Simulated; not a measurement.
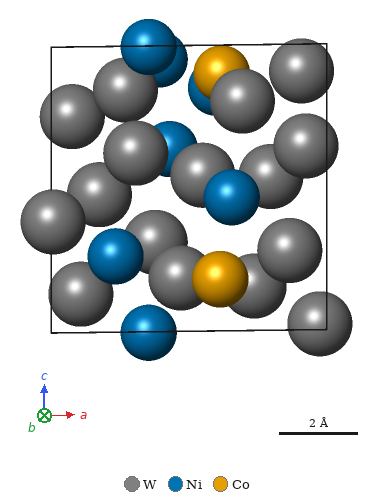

Starting frame of a dynamics run of an amorphous cell of composition CoNi$_{3}$W$_{8}$ (24 atoms in the cell). The picture is a spheres-only view of the simulation cell, seen along the b axis.

All numbers below come from DFT PBE, scalar-relativistic, plane waves, PAW.

Input file:
```yaml
crystal:
  lattice:
    - [7.072276, 0.113983, 0.049257]
    - [0.113983, 7.11699, 0.147766]
    - [0.049257, 0.147766, 7.34198]
  atoms:
    - { symbol: W, position: [0.0066204341, 0.0285363174, 0.388618199] }
    - { symbol: W, position: [0.7973687506, 0.7303202244, 0.5378624107] }
    - { symbol: W, position: [0.7367754777, 0.838916701, 0.1554635363] }
    - { symbol: W, position: [0.1747210711, 0.5956767996, 0.4819254033] }
    - { symbol: W, position: [0.6940091757, 0.0116690694, 0.8031357129] }
    - { symbol: W, position: [0.2691727797, 0.5060329936, 0.84680762] }
    - { symbol: W, position: [0.8662308438, 0.4453188995, 0.2782663543] }
    - { symbol: W, position: [0.9088302766, 0.5590616638, 0.9060119498] }
    - { symbol: W, position: [0.5502062405, 0.4469343847, 0.5453783994] }
    - { symbol: W, position: [0.377562884, 0.9295552115, 0.3126933884] }
    - { symbol: W, position: [0.1074847392, 0.7457642118, 0.1346141311] }
    - { symbol: W, position: [0.9250921881, 0.304358151, 0.6433416335] }
    - { symbol: W, position: [0.975553595, 0.1618975397, 0.0202112456] }
    - { symbol: W, position: [0.0762822514, 0.883370869, 0.7562523911] }
    - { symbol: W, position: [0.3069089079, 0.1705992187, 0.6256164925] }
    - { symbol: W, position: [0.4710581717, 0.5565437547, 0.1867771096] }
    - { symbol: Ni, position: [0.3936726709, 0.8623239765, 0.9527228108] }
    - { symbol: Ni, position: [0.6552688788, 0.0949013962, 0.4669266686] }
    - { symbol: Ni, position: [0.2336243974, 0.2950824591, 0.2654373065] }
    - { symbol: Ni, position: [0.3538206895, 0.1651377513, 0.9966463034] }
    - { symbol: Ni, position: [0.430754983, 0.8050770734, 0.6382166069] }
    - { symbol: Ni, position: [0.5983542447, 0.6569284483, 0.8513373854] }
    - { symbol: Co, position: [0.6134395491, 0.1985190665, 0.1808738291] }
    - { symbol: Co, position: [0.61922161, 0.3407088341, 0.9000014867] }
  symmetry: { detect: false }
basis:
  ecutwfc: 320
  xc_grid: 1
kpoints:
  mp_grid: { grid: [1, 1, 1], shift: [0.25, 0.25, 0.25] }
hamiltonian:
  xc: pbe
scf:
  occupations: { method: fermi_dirac, width: 0.38 }
  lower_state_search: "off"
  convergence: { dr2_threshold: 1.0e-05 }
output:
  forces: true
  stress: true
md:
  timestep: 3.0
  n_steps: 24
  ensemble: nvt_langevin
  friction: 0.03
  temperature: 4410.0
  initial_velocities: maxwell_boltzmann
  seed: 58906
```

Run as
```bash
dft run input.yaml --threads 2 --pin off --max-ram 5120MiB --backend cpu --events-out ev --progress --plain --runs-dir out
```

### Predict how the run goes.

The mean temperature in the second half is 3618 K (standard deviation 562 K). The potential energy still changes at the end, so equilibrium isn't shown. The potential energy in the second half lies on average 280 meV per atom above the first frame. The mean pressure there is 9.7 GPa. Root-mean-square distances from the starting positions over the second half, with the common drift of all atoms taken out: Co 0.57 Å, Ni 0.41 Å, W 0.31 Å. The run lasts only 72 fs, too short to tell vibration from diffusion.

Along the run:

```tsv
time (fs)	potential energy (meV/atom)	T (K)	p (GPa)
0.0	0.0	4226	-3.7
6.0	4.2	4407	-3.1
12.0	32.1	4663	-1.6
18.0	84.6	5305	1.3
24.0	149.0	4418	3.2
30.0	192.5	4380	5.3
36.0	218.6	4414	7.0
42.0	243.3	3627	7.9
48.0	262.1	2580	8.0
54.0	270.3	2922	8.8
60.0	294.8	3295	10.2
66.0	322.3	3727	11.9
72.0	347.2	4154	13.3
```

The paths of the atoms:

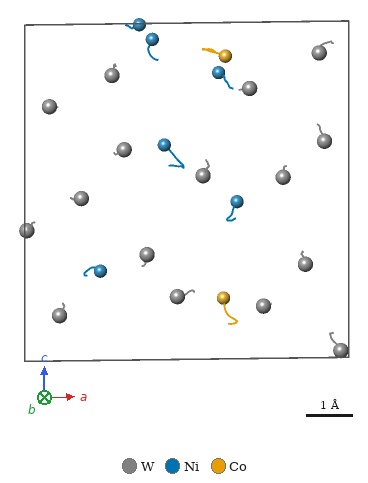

Limits of the set-up: the k-point mesh may be coarse for a cell with partly filled bands; the cutoff lies below the recommended one; the periodic images lie only 7.1 Å apart, so the values are limited by the cell's size.

The run took 99 s on 2 threads of Arm Neoverse V2, on a shared host, peak memory 0.68 GiB.
